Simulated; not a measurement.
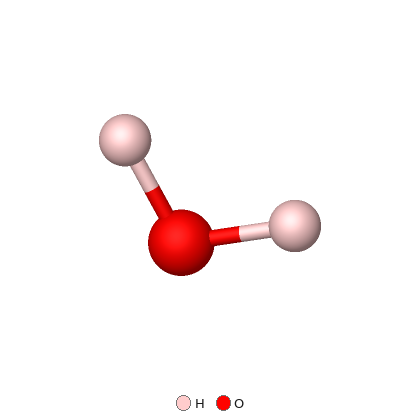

Harmonic vibrations computed with RKS PBE0-D4/def2-TZVP at a stationary point of the same level.

**Is this a minimum or a saddle point?**

A minimum: no imaginary frequency, and the lowest mode lies at 1623 cm⁻¹.

**List the wavenumbers.**

3 modes: 1623, 3852, 3959 cm⁻¹.

Cost: the PBE0-D4/def2-TZVP vibrational analysis behind this (3 atoms in its input) took 0.5 s (wall time) on 4 threads (processor not recorded). The program was a development build.
